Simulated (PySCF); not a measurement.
**Property calculation of C$_{2}$H$_{5}$S**

C$_{2}$H$_{5}$S, multiplicity 2, SMILES [CH2]SC, computed with MP2/6-31G**, UHF (PySCF 2.14.0).

The geometry comes from this level: PBE0-D4/def2-TZVP.

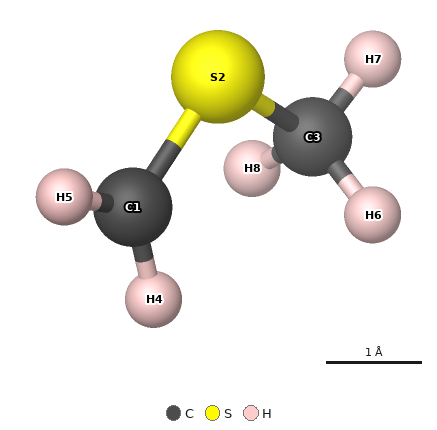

**Figure 1.** The structure as given in the input (ball-and-stick view, seen at a tilt; atoms are numbered from 1 in the order of the input).

Results in brief:

```csv
quantity,value
outcome,converged
total energy,−476.517061 hartree
SCF energy,−476.113570 hartree
correlation energy,−0.403491 hartree
basis functions,71
⟨S²⟩,0.765
hardware,"1 thread of Arm Neoverse V2, 24 GiB of memory available, shared host"
wall time,1.8 s
peak memory,0.18 GiB
```

Remarks:

Also noted for this run: the logged alpha LUMO, the gap or both are in doubt.

The input (run.py):
```python
from pyscf import gto, scf, mp

mol = gto.M(
    atom='''
C       -0.766700       1.107100      -0.688200
S        0.844300       0.622200      -0.483100
C        0.650100      -0.872700       0.489300
H       -1.572500       0.620600      -0.157700
H       -0.947600       1.994700      -1.276200
H        0.157500      -0.650800       1.437000
H        1.649000      -1.260500       0.688000
H        0.077800      -1.617600      -0.064800
''',
    spin=1,
    max_memory=1860,
    verbose=4,
    basis='6-31g**',
)

myscf = scf.UHF(mol)
myscf.max_cycle = 100
myscf.kernel()

pt = mp.MP2(myscf).run()
etot = pt.e_tot
print('Final energy', etot)
myscf.analyze()
quad = myscf.quad_moment()
dm_corr = pt.make_rdm1(ao_repr=True)
dip_corr = myscf.dip_moment(mol, dm_corr)
```

Run as:
```bash
OMP_NUM_THREADS=1 python run.py
```

The program's output:
```
PySCF version 2.14.0

[INPUT] num. atoms = 8
[INPUT] num. electrons = 33
[INPUT] charge = 0
[INPUT] spin (= nelec alpha-beta = 2S) = 1
[INPUT] symmetry False subgroup None
[INPUT] Mole.unit = angstrom
[INPUT] Symbol           X                Y                Z      unit          X                Y                Z       unit  Magmom
[INPUT]  1 C     -0.766700000000   1.107100000000  -0.688200000000 AA   -1.448853019704   2.092115792506  -1.300509518926 Bohr   0.0
[INPUT]  2 S      0.844300000000   0.622200000000  -0.483100000000 AA    1.595495766970   1.175787594704  -0.912926690777 Bohr   0.0
[INPUT]  3 C      0.650100000000  -0.872700000000   0.489300000000 AA    1.228510953580  -1.649163988908   0.924642992750 Bohr   0.0
[INPUT]  4 H     -1.572500000000   0.620600000000  -0.157700000000 AA   -2.971594330879   1.172764032905  -0.298009809844 Bohr   0.0
[INPUT]  5 H     -0.947600000000   1.994700000000  -1.276200000000 AA   -1.790704475638   3.769436700670  -2.411668480170 Bohr   0.0
[INPUT]  6 H      0.157500000000  -0.650800000000   1.437000000000 AA    0.297631864619  -1.229833761867   2.715536441000 Bohr   0.0
[INPUT]  7 H      1.649000000000  -1.260500000000   0.688000000000 AA    3.116158379408  -2.381999780014   1.300131573701 Bohr   0.0
[INPUT]  8 H      0.077800000000  -1.617600000000  -0.064800000000 AA    0.147020692491  -3.056820979096  -0.122454252872 Bohr   0.0

nuclear repulsion = 104.731076858092
number of shells = 35
number of NR pGTOs = 140
number of NR cGTOs = 71
basis = 6-31g**
ecp = {}

******** <class 'pyscf.scf.uhf.UHF'> ********
method = UHF
initial guess = minao
damping factor = 0
level_shift factor = 0
DIIS = <class 'pyscf.scf.diis.CDIIS'>
diis_start_cycle = 1
diis_space = 8
diis_damp = 0
SCF conv_tol = 1e-09
SCF conv_tol_grad = None
SCF max_cycles = 100
direct_scf = True
direct_scf_tol = 1e-13
number electrons alpha = 17  beta = 16
Set gradient conv threshold to 3.16228e-05
init E= -476.370373072587
  alpha nocc = 17  HOMO = -0.0674131672079819  LUMO = 0.0954220767038407
  beta  nocc = 16  HOMO = -0.323594314165625  LUMO = -0.0674131672079819

WARN: HOMO -0.0674131672079819 >= LUMO -0.0674131672079819

cycle= 1 E= -476.06877440937  delta_E= 0.302  |g|= 0.218  |ddm|= 1.82
  alpha nocc = 17  HOMO = -0.284009272308234  LUMO = 0.179407292801857
  beta  nocc = 16  HOMO = -0.364805643433691  LUMO = 0.107561638037536
  HOMO = -0.284009272308  LUMO = 0.107561638038  gap/eV = 10.65519
cycle= 2 E= -476.105563629756  delta_E= -0.0368  |g|= 0.0854  |ddm|= 0.313
  alpha nocc = 17  HOMO = -0.279330602827067  LUMO = 0.19773567603454
  beta  nocc = 16  HOMO = -0.355148736435579  LUMO = 0.134728954537404
  HOMO = -0.279330602827  LUMO = 0.134728954537  gap/eV = 11.26713
cycle= 3 E= -476.111177440978  delta_E= -0.00561  |g|= 0.0353  |ddm|= 0.109
  alpha nocc = 17  HOMO = -0.285589893344464  LUMO = 0.198777823296239
  beta  nocc = 16  HOMO = -0.357062287010802  LUMO = 0.140450212198415
  HOMO = -0.285589893344  LUMO = 0.140450212198  gap/eV = 11.59314
cycle= 4 E= -476.1128917838  delta_E= -0.00171  |g|= 0.0138  |ddm|= 0.0681
  alpha nocc = 17  HOMO = -0.288946530175258  LUMO = 0.198500928528651
  beta  nocc = 16  HOMO = -0.360609061158335  LUMO = 0.143300910434174
  HOMO = -0.288946530175  LUMO = 0.143300910434  gap/eV = 11.76205
cycle= 5 E= -476.113443250104  delta_E= -0.000551  |g|= 0.00609  |ddm|= 0.046
  alpha nocc = 17  HOMO = -0.28812085732945  LUMO = 0.199082320972875
  beta  nocc = 16  HOMO = -0.360737994886087  LUMO = 0.146155999624794
  HOMO = -0.288120857329  LUMO = 0.146155999625  gap/eV = 11.81728
cycle= 6 E= -476.113555563286  delta_E= -0.000112  |g|= 0.00236  |ddm|= 0.0234
  alpha nocc = 17  HOMO = -0.288284892371587  LUMO = 0.199037772505905
  beta  nocc = 16  HOMO = -0.361519997319362  LUMO = 0.145977362362224
  HOMO = -0.288284892372  LUMO = 0.145977362362  gap/eV = 11.81688
cycle= 7 E= -476.11356846897  delta_E= -1.29e-05  |g|= 0.000801  |ddm|= 0.00889
  alpha nocc = 17  HOMO = -0.288040300091568  LUMO = 0.19903445571351
  beta  nocc = 16  HOMO = -0.361598042964096  LUMO = 0.146112721005275
  HOMO = -0.288040300092  LUMO = 0.146112721005  gap/eV = 11.81391
cycle= 8 E= -476.113569648334  delta_E= -1.18e-06  |g|= 0.000325  |ddm|= 0.00257
  alpha nocc = 17  HOMO = -0.287973002112143  LUMO = 0.199078627676347
  beta  nocc = 16  HOMO = -0.361602714793889  LUMO = 0.146112261986426
  HOMO = -0.287973002112  LUMO = 0.146112261986  gap/eV = 11.81206
cycle= 9 E= -476.11356985314  delta_E= -2.05e-07  |g|= 0.00014  |ddm|= 0.00116
  alpha nocc = 17  HOMO = -0.287985727902168  LUMO = 0.199061129476305
  beta  nocc = 16  HOMO = -0.361632434934895  LUMO = 0.146104544242338
  HOMO = -0.287985727902  LUMO = 0.146104544242  gap/eV = 11.81220
cycle= 10 E= -476.113569893301  delta_E= -4.02e-08  |g|= 5.82e-05  |ddm|= 0.000502
  alpha nocc = 17  HOMO = -0.287983954558527  LUMO = 0.199068524639649
  beta  nocc = 16  HOMO = -0.361616841188948  LUMO = 0.146105295945136
  HOMO = -0.287983954559  LUMO = 0.146105295945  gap/eV = 11.81217
cycle= 11 E= -476.113569902117  delta_E= -8.82e-09  |g|= 1.93e-05  |ddm|= 0.000289
  alpha nocc = 17  HOMO = -0.287990129901218  LUMO = 0.199065776892229
  beta  nocc = 16  HOMO = -0.361619408632557  LUMO = 0.146103819149076
  HOMO = -0.287990129901  LUMO = 0.146103819149  gap/eV = 11.81230
cycle= 12 E= -476.113569903013  delta_E= -8.96e-10  |g|= 6.6e-06  |ddm|= 9.46e-05
  alpha nocc = 17  HOMO = -0.287989334365923  LUMO = 0.19906665149988
  beta  nocc = 16  HOMO = -0.361617845994139  LUMO = 0.146104363432894
  HOMO = -0.287989334366  LUMO = 0.146104363433  gap/eV = 11.81229
```

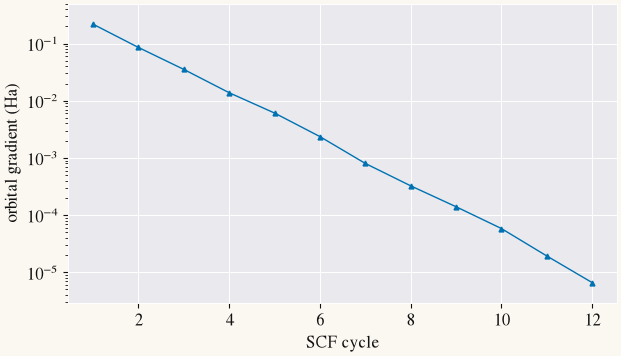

**Figure 2.** Convergence of the self-consistent field: orbital gradient against the SCF cycle. The residual falls at every step.

```
Extra cycle  E= -476.113569903071  delta_E= -5.79e-11  |g|= 4e-06  |ddm|= 1.22e-05
converged SCF energy = -476.113569903071  <S^2> = 0.76522709  2S+1 = 2.0151696

******** <class 'pyscf.mp.ump2.UMP2'> ********
nocc = (np.int64(17), np.int64(16)), nmo = (71, 71)
E(UMP2) = -476.517060814682  E_corr = -0.403490911610572
E(SCS-UMP2) = -476.517474286751  E_corr = -0.403904383679822
E_corr(same-spin) = -0.0926362041379203
E_corr(oppo-spin) = -0.310854707472652
Final energy -476.51706081468177
**** SCF Summaries ****
Total Energy =                        -476.113569903071209
Nuclear Repulsion Energy =             104.731076858092294
One-electron Energy =                 -862.866449566664414
Two-electron Energy =                  282.021802805500897
Two-electron Coulomb Energy =          319.251599961326235
DFT Exchange-Correlation Energy =      -37.229797155825338
HOMO-LUMO gap [eV] =                    11.812291179652828
**** MO energy ****
                             alpha | beta                alpha | beta
MO #1   energy= -91.9376119968561  | -91.9367217930704  occ= 1 | 1
MO #2   energy= -11.256205750352   | -11.2565092391546  occ= 1 | 1
MO #3   energy= -11.2479330324128  | -11.2237414503073  occ= 1 | 1
MO #4   energy= -8.95418967412708  | -8.95320169845407  occ= 1 | 1
MO #5   energy= -6.63594915641752  | -6.63655902258945  occ= 1 | 1
MO #6   energy= -6.63556843717448  | -6.63460743307309  occ= 1 | 1
MO #7   energy= -6.63394064789739  | -6.62956832199111  occ= 1 | 1
MO #8   energy= -1.08758138534728  | -1.06659365593875  occ= 1 | 1
MO #9   energy= -0.956922227061621 | -0.922928624547213 occ= 1 | 1
MO #10  energy= -0.805281884074434 | -0.766413708636288 occ= 1 | 1
MO #11  energy= -0.623516624165612 | -0.613978183568562 occ= 1 | 1
MO #12  energy= -0.598852910564402 | -0.592674316088459 occ= 1 | 1
MO #13  energy= -0.593224642164265 | -0.586173602047677 occ= 1 | 1
MO #14  energy= -0.523244296238174 | -0.513810973767195 occ= 1 | 1
MO #15  energy= -0.46451152626063  | -0.439759163373796 occ= 1 | 1
MO #16  energy= -0.445447168705592 | -0.361617845994139 occ= 1 | 1
MO #17  energy= -0.287989334365923 | 0.146104363432894  occ= 1 | 0
MO #18  energy= 0.192837321008216  | 0.19906665149988   occ= 0 | 0
MO #19  energy= 0.238002876037466  | 0.248225786775375  occ= 0 | 0
MO #20  energy= 0.263409967846314  | 0.270025927425371  occ= 0 | 0
MO #21  energy= 0.27628908536764   | 0.28418007854238   occ= 0 | 0
MO #22  energy= 0.300181329498005  | 0.308799556041062  occ= 0 | 0
MO #23  energy= 0.325976317662977  | 0.333382891875072  occ= 0 | 0
MO #24  energy= 0.334331596988178  | 0.343402414647793  occ= 0 | 0
MO #25  energy= 0.523051423226053  | 0.527362869873274  occ= 0 | 0
MO #26  energy= 0.558195055007141  | 0.562273437505095  occ= 0 | 0
MO #27  energy= 0.560971683096054  | 0.567999950130164  occ= 0 | 0
MO #28  energy= 0.584770055204692  | 0.593394196147471  occ= 0 | 0
MO #29  energy= 0.658289075462722  | 0.661621021974951  occ= 0 | 0
MO #30  energy= 0.726201590622678  | 0.730787091245854  occ= 0 | 0
MO #31  energy= 0.764657449220619  | 0.781843409529155  occ= 0 | 0
MO #32  energy= 0.77228822996088   | 0.812345555406174  occ= 0 | 0
MO #33  energy= 0.811240468666999  | 0.902520301077913  occ= 0 | 0
MO #34  energy= 0.989407258232792  | 0.995342065250127  occ= 0 | 0
MO #35  energy= 1.02455144482506   | 1.05187866115606   occ= 0 | 0
MO #36  energy= 1.08332679030034   | 1.08966319226872   occ= 0 | 0
MO #37  energy= 1.0996399164713    | 1.1047738391071    occ= 0 | 0
MO #38  energy= 1.1022885506953    | 1.11390548276192   occ= 0 | 0
MO #39  energy= 1.1209670355054    | 1.12919715465597   occ= 0 | 0
MO #40  energy= 1.14210815720264   | 1.14625713170752   occ= 0 | 0
MO #41  energy= 1.17714628287575   | 1.18835909052824   occ= 0 | 0
MO #42  energy= 1.19573241964039   | 1.21855833276774   occ= 0 | 0
MO #43  energy= 1.26215348711213   | 1.26880257160682   occ= 0 | 0
MO #44  energy= 1.29828765224251   | 1.31134811925504   occ= 0 | 0
MO #45  energy= 1.36880452940866   | 1.381227914465     occ= 0 | 0
MO #46  energy= 1.5003106617004    | 1.50385519582312   occ= 0 | 0
MO #47  energy= 1.68392840120953   | 1.73717034056984   occ= 0 | 0
MO #48  energy= 1.7397247345698    | 1.7507180448858    occ= 0 | 0
MO #49  energy= 1.75853293437164   | 1.76356229521792   occ= 0 | 0
MO #50  energy= 1.9991572719902    | 2.06364864772442   occ= 0 | 0
MO #51  energy= 2.23913233917724   | 2.26555901105003   occ= 0 | 0
MO #52  energy= 2.26755858997818   | 2.2718698285924    occ= 0 | 0
MO #53  energy= 2.32313378027515   | 2.32358911271231   occ= 0 | 0
MO #54  energy= 2.34631706665484   | 2.36045044078378   occ= 0 | 0
MO #55  energy= 2.36010688030843   | 2.36412918988135   occ= 0 | 0
MO #56  energy= 2.38845152559178   | 2.38938509213903   occ= 0 | 0
MO #57  energy= 2.48335267012192   | 2.51832966953704   occ= 0 | 0
MO #58  energy= 2.64689657536576   | 2.6491495234392    occ= 0 | 0
MO #59  energy= 2.65034789233948   | 2.65140990888057   occ= 0 | 0
MO #60  energy= 2.70052790535075   | 2.71893294888927   occ= 0 | 0
MO #61  energy= 2.72647221798571   | 2.7326895259013    occ= 0 | 0
MO #62  energy= 2.878368422288     | 2.90445545252697   occ= 0 | 0
MO #63  energy= 2.9399894565132    | 2.94057445545099   occ= 0 | 0
MO #64  energy= 3.08236418707758   | 3.08553105867531   occ= 0 | 0
MO #65  energy= 3.13626583451876   | 3.13638915051262   occ= 0 | 0
MO #66  energy= 3.14612532647072   | 3.1464955814078    occ= 0 | 0
MO #67  energy= 3.52914625866538   | 3.52937953411339   occ= 0 | 0
MO #68  energy= 3.687658169343     | 3.6932168731043    occ= 0 | 0
MO #69  energy= 3.76251670731507   | 3.76773214197249   occ= 0 | 0
MO #70  energy= 3.77171172063221   | 3.77208408704396   occ= 0 | 0
MO #71  energy= 3.79245233942341   | 3.79478918583215   occ= 0 | 0

To work with the spin densities directly, `use mulliken_meta_spin()` only printing them here.

 ** Mulliken spin pop alpha/beta on meta-lowdin orthogonal AOs **
 ** Mulliken Spin Density (per AO)  **
spin_pop of  0 C 1s       -0.00000
spin_pop of  0 C 2s        0.07620
spin_pop of  0 C 3s       -0.00078
spin_pop of  0 C 2px       0.05233
spin_pop of  0 C 2py       0.33191
spin_pop of  0 C 2pz       0.56097
spin_pop of  0 C 3px      -0.00010
spin_pop of  0 C 3py       0.00345
spin_pop of  0 C 3pz       0.00588
spin_pop of  0 C 3dxy     -0.00011
spin_pop of  0 C 3dyz     -0.00131
spin_pop of  0 C 3dz^2    -0.00038
spin_pop of  0 C 3dxz     -0.00027
spin_pop of  0 C 3dx2-y2   -0.00019
spin_pop of  1 S 1s       -0.00000
spin_pop of  1 S 2s       -0.00000
spin_pop of  1 S 3s        0.00534
spin_pop of  1 S 4s        0.00049
spin_pop of  1 S 2px      -0.00000
spin_pop of  1 S 2py      -0.00000
spin_pop of  1 S 2pz       0.00000
spin_pop of  1 S 3px      -0.04526
spin_pop of  1 S 3py       0.02092
spin_pop of  1 S 3pz       0.08333
spin_pop of  1 S 4px      -0.00012
spin_pop of  1 S 4py       0.00022
spin_pop of  1 S 4pz       0.00121
spin_pop of  1 S 3dxy      0.00053
spin_pop of  1 S 3dyz      0.00031
spin_pop of  1 S 3dz^2     0.00053
spin_pop of  1 S 3dxz      0.00099
spin_pop of  1 S 3dx2-y2    0.00022
spin_pop of  2 C 1s        0.00000
spin_pop of  2 C 2s       -0.00116
spin_pop of  2 C 3s        0.00000
spin_pop of  2 C 2px      -0.00032
spin_pop of  2 C 2py      -0.00386
spin_pop of  2 C 2pz      -0.00267
spin_pop of  2 C 3px      -0.00002
spin_pop of  2 C 3py       0.00013
spin_pop of  2 C 3pz       0.00028
spin_pop of  2 C 3dxy     -0.00001
spin_pop of  2 C 3dyz      0.00000
spin_pop of  2 C 3dz^2     0.00007
spin_pop of  2 C 3dxz      0.00000
spin_pop of  2 C 3dx2-y2    0.00000
spin_pop of  3 H 1s       -0.05102
spin_pop of  3 H 2s        0.00024
spin_pop of  3 H 2px      -0.00005
spin_pop of  3 H 2py       0.00014
spin_pop of  3 H 2pz       0.00015
spin_pop of  4 H 1s       -0.05097
spin_pop of  4 H 2s        0.00029
spin_pop of  4 H 2px       0.00000
spin_pop of  4 H 2py       0.00002
spin_pop of  4 H 2pz       0.00018
spin_pop of  5 H 1s        0.00565
spin_pop of  5 H 2s        0.00017
spin_pop of  5 H 2px      -0.00000
spin_pop of  5 H 2py       0.00000
spin_pop of  5 H 2pz       0.00000
spin_pop of  6 H 1s       -0.00095
spin_pop of  6 H 2s       -0.00003
spin_pop of  6 H 2px      -0.00001
spin_pop of  6 H 2py       0.00000
spin_pop of  6 H 2pz       0.00000
spin_pop of  7 H 1s        0.00719
spin_pop of  7 H 2s        0.00024
spin_pop of  7 H 2px      -0.00001
spin_pop of  7 H 2py      -0.00001
spin_pop of  7 H 2pz       0.00001
 ** Mulliken Spin Density (per atom)  **
spin density of  0 C =      1.02758
spin density of  1 S =      0.06872
spin density of  2 C =     -0.00756
spin density of  3 H =     -0.05053
spin density of  4 H =     -0.05048
spin density of  5 H =      0.00582
spin density of  6 H =     -0.00098
spin density of  7 H =      0.00743
 ** Mulliken pop alpha/beta on meta-lowdin orthogonal AOs **
 ** Mulliken pop       alpha | beta **
pop of  0 C 1s        0.99999 | 0.99999
pop of  0 C 2s        0.58184 | 0.50564
pop of  0 C 3s        0.00110 | 0.00188
pop of  0 C 2px       0.54181 | 0.48948
pop of  0 C 2py       0.72624 | 0.39433
pop of  0 C 2pz       0.83583 | 0.27486
pop of  0 C 3px       0.00221 | 0.00231
pop of  0 C 3py       0.00452 | 0.00107
pop of  0 C 3pz       0.00668 | 0.00080
pop of  0 C 3dxy      0.00087 | 0.00098
pop of  0 C 3dyz      0.00041 | 0.00172
pop of  0 C 3dz^2     0.00037 | 0.00075
pop of  0 C 3dxz      0.00067 | 0.00094
pop of  0 C 3dx2-y2    0.00138 | 0.00157
pop of  1 S 1s        1.00000 | 1.00000
pop of  1 S 2s        0.99999 | 0.99999
pop of  1 S 3s        0.82670 | 0.82136
pop of  1 S 4s        0.00479 | 0.00430
pop of  1 S 2px       0.99998 | 0.99998
pop of  1 S 2py       0.99998 | 0.99998
pop of  1 S 2pz       0.99999 | 0.99999
pop of  1 S 3px       0.59385 | 0.63911
pop of  1 S 3py       0.63922 | 0.61829
pop of  1 S 3pz       0.85581 | 0.77248
pop of  1 S 4px       0.00472 | 0.00484
pop of  1 S 4py       0.00534 | 0.00511
pop of  1 S 4pz       0.00384 | 0.00264
pop of  1 S 3dxy      0.00303 | 0.00250
pop of  1 S 3dyz      0.00419 | 0.00388
pop of  1 S 3dz^2     0.00240 | 0.00187
pop of  1 S 3dxz      0.00283 | 0.00184
pop of  1 S 3dx2-y2    0.00632 | 0.00610
pop of  2 C 1s        0.99999 | 0.99999
pop of  2 C 2s        0.52785 | 0.52902
pop of  2 C 3s        0.00087 | 0.00087
pop of  2 C 2px       0.56868 | 0.56900
pop of  2 C 2py       0.51780 | 0.52166
pop of  2 C 2pz       0.54552 | 0.54819
pop of  2 C 3px       0.00096 | 0.00098
pop of  2 C 3py       0.00121 | 0.00109
pop of  2 C 3pz       0.00134 | 0.00106
pop of  2 C 3dxy      0.00067 | 0.00068
pop of  2 C 3dyz      0.00146 | 0.00146
pop of  2 C 3dz^2     0.00081 | 0.00074
pop of  2 C 3dxz      0.00079 | 0.00078
pop of  2 C 3dx2-y2    0.00113 | 0.00113
pop of  3 H 1s        0.41342 | 0.46443
pop of  3 H 2s        0.00408 | 0.00384
pop of  3 H 2px       0.00036 | 0.00041
pop of  3 H 2py       0.00026 | 0.00012
pop of  3 H 2pz       0.00032 | 0.00017
pop of  4 H 1s        0.40892 | 0.45989
pop of  4 H 2s        0.00422 | 0.00394
pop of  4 H 2px       0.00005 | 0.00005
pop of  4 H 2py       0.00047 | 0.00045
pop of  4 H 2pz       0.00038 | 0.00019
pop of  5 H 1s        0.44569 | 0.44005
pop of  5 H 2s        0.00393 | 0.00376
pop of  5 H 2px       0.00011 | 0.00011
pop of  5 H 2py       0.00004 | 0.00004
pop of  5 H 2pz       0.00046 | 0.00045
pop of  6 H 1s        0.43673 | 0.43768
pop of  6 H 2s        0.00366 | 0.00368
pop of  6 H 2px       0.00045 | 0.00046
pop of  6 H 2py       0.00010 | 0.00010
pop of  6 H 2pz       0.00003 | 0.00003
pop of  7 H 1s        0.44569 | 0.43851
pop of  7 H 2s        0.00405 | 0.00381
pop of  7 H 2px       0.00015 | 0.00016
pop of  7 H 2py       0.00028 | 0.00029
pop of  7 H 2pz       0.00017 | 0.00016
In total            17.00000 | 16.00000
 ** Mulliken atomic charges   ( Nelec_alpha | Nelec_beta ) **
charge of  0C =     -0.38025  (     3.70392      2.67633 )
charge of  1S =      0.16276  (     7.95298      7.88426 )
charge of  2C =     -0.34572  (     3.16908      3.17664 )
charge of  3H =      0.11260  (     0.41844      0.46897 )
charge of  4H =      0.12145  (     0.41403      0.46452 )
charge of  5H =      0.10536  (     0.45023      0.44441 )
charge of  6H =      0.11708  (     0.44097      0.44195 )
charge of  7H =      0.10673  (     0.45035      0.44292 )
Dipole moment(X, Y, Z, Debye): -0.94286, -0.99936,  0.81112
Traceless quadrupole moment (Debye*A):

Dipole moment(X, Y, Z, Debye): -0.91132, -0.99476,  0.80652
```
